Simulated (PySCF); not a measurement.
C$_{4}$H$_{10}$ClSi (doublet)

Input

```
{"job": {"kind": "epr", "basis": "pcH-1"}, "charge": 0, "multiplicity": 2}
C      1.747317     0.025224    -1.029336
C      0.439316    -0.442333    -0.390852
Si     0.762016    -1.386118     1.235342
C     -0.475734     0.769428    -0.170439
C     -1.859759     0.359289     0.294723
Cl    -2.911530     1.788615     0.488327
H      1.555932     0.554998    -1.962072
H      2.280838     0.699896    -0.362502
H      2.395102    -0.821457    -1.245487
H     -0.060369    -1.112025    -1.100423
H     -0.331002    -2.264044     1.636259
H      1.222057    -0.503197     2.300324
H     -0.569564     1.328328    -1.106662
H     -0.028218     1.439581     0.567534
H     -2.346213    -0.292428    -0.431929
H     -1.827787    -0.134812     1.265781
```

Launched as:

```sh
OMP_NUM_THREADS=1 python probes_run.py task.json out
```

Geometry: GFN2-xTB.

Method: UKS B3LYP, pcH-1 on C Cl H Si, non-relativistic, mean-field spin-orbit, GIAO (PySCF 2.14.0, density-fitted response routines).

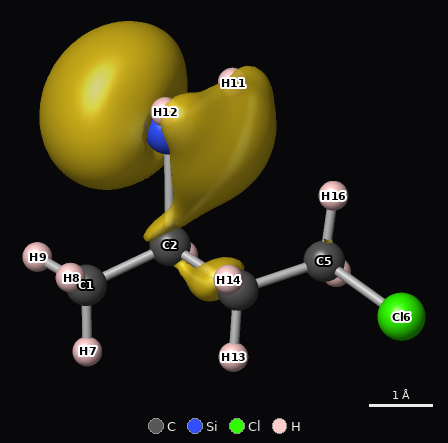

Figure 1. Isosurface of the spin density (α minus β) at +0.015 e/Å³ (yellow), seen across its widest extent.

### Where is the unpaired spin?

The unpaired spin (1 electron) lies mostly on Si3 (about 0.8), in electrons by Hirshfeld's partition.

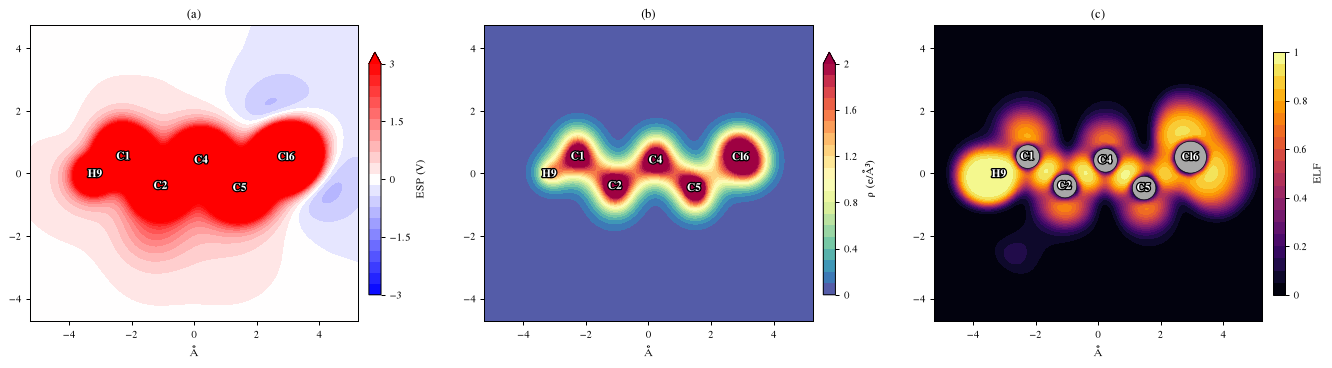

Figure 2. (a) molecular electrostatic potential; (b) total electron density; (c) ELF on the plane of atoms C2, C4 and C5. Grey discs cover the atomic cores in the ELF map.

### Interpret the plot.

The plane passes through C, Cl and H nuclei. C–C (1.52 Å): the density is about 1.7 e/Å³ at the midpoint; the ELF peaks at about 0.95 between the atoms: localised, covalent bonding. C–Cl (1.79 Å): ρ at the midpoint is about 1.3 e/Å³; the ELF peaks at about 0.90 between the atoms (localised, covalent bonding). C–H (1.09 Å): ρ is about 2 e/Å³ halfway; the ELF climbs to about 1 towards the hydrogen, as it does in any bond to H (a covalent bond by its length). The ELF also peaks beside Cl6, away from the bonds: non-bonding electrons, paired or unpaired. In this plane, outside the dense part of the molecule, the potential is most negative (−0.8 V) near Cl6.

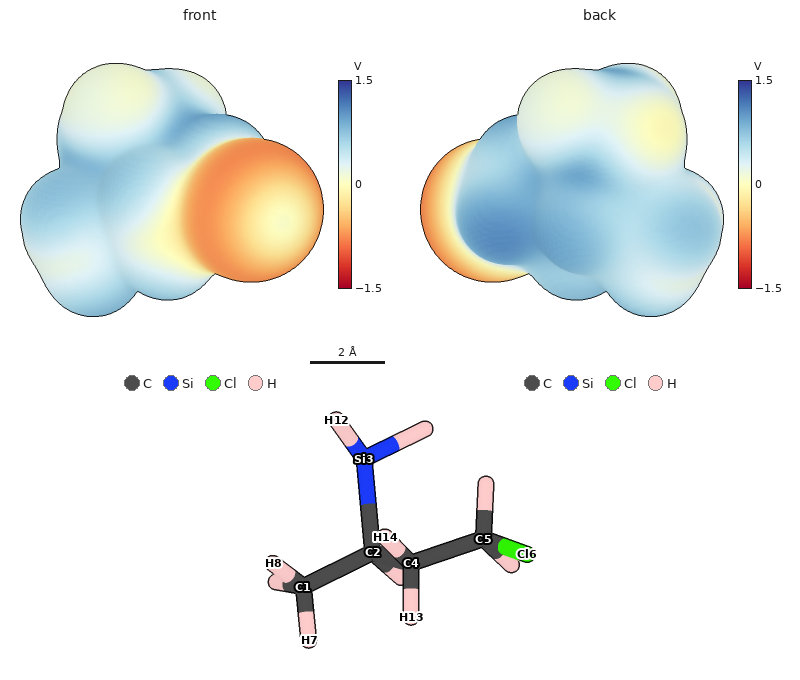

Figure 3. The molecular electrostatic potential painted on the density surface at 0.002 e/bohr³, seen from the front and from behind; the colour scale runs from red (negative) to blue (positive). The bare structure is drawn below in the same view.

### Describe the electrostatic potential map.

The most negative region (about −0.8 V) lies over Cl6, the most positive (about +1.1 V) over H15.

Timing: the PySCF run behind this (16 atoms in its input) took 76 s of wall time on one thread of Arm Neoverse V2, with a peak memory of 1 GiB. The host was shared with other jobs, which can slow a run.
